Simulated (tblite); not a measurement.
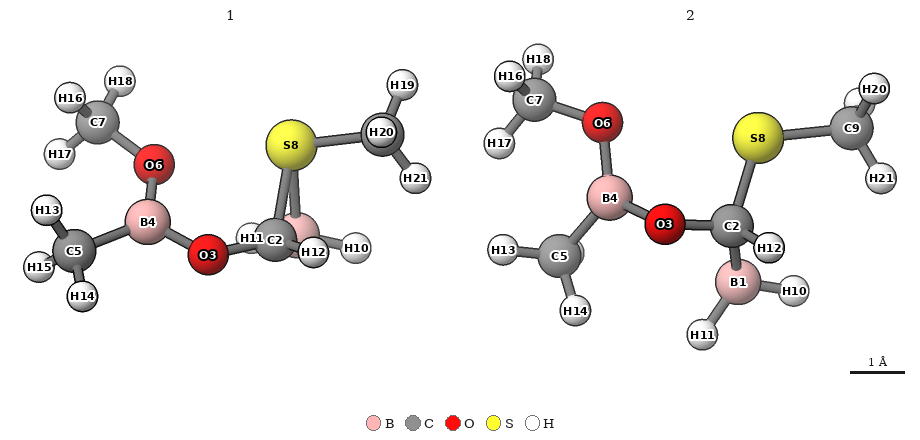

Two geometries of C$_{4}$H$_{12}$B$_{2}$O$_{2}$S, drawn at one scale. One is the start of a relaxation, the other its converged end. Style: ball-and-stick. Shown face on.

The calculation used tblite, GFN2-xTB geometry optimisation, gas phase. 

**Which geometry has the lower energy?**

Structure 1 is the relaxed one. The energy falls by 53.2 kcal/mol in 207 geometry steps. H11 moves most after the best rigid fit: 2.47 Å. Largest moves by element: H 2.47 Å, C 1.37 Å, B 1.21 Å, O 1.02 Å, S 0.52 Å. Near-neighbour distances that change, for instance: B1–S8 2.838 → 1.971 Å, O6–S8 2.949 → 2.619 Å, O3–B4 1.455 → 1.350 Å, C2–S8 1.785 → 1.874 Å. Among the angles between lasting bonds that change: B1–C2–S8 114.4° → 69.2°, B1–C2–H12 103.5° → 122.2°, C2–S8–C9 114.5° → 99.6°. Groups turn about O3–B4 by about 70°, S8–C9 by about 45°, O6–C7 by about 40°.

Time and hardware: the GFN2-xTB geometry optimisation behind this (21 atoms in its input) needed 3.1 s of wall time on one thread of Arm Neoverse N1, with a peak memory of 0.18 GiB. The host was shared with other jobs.
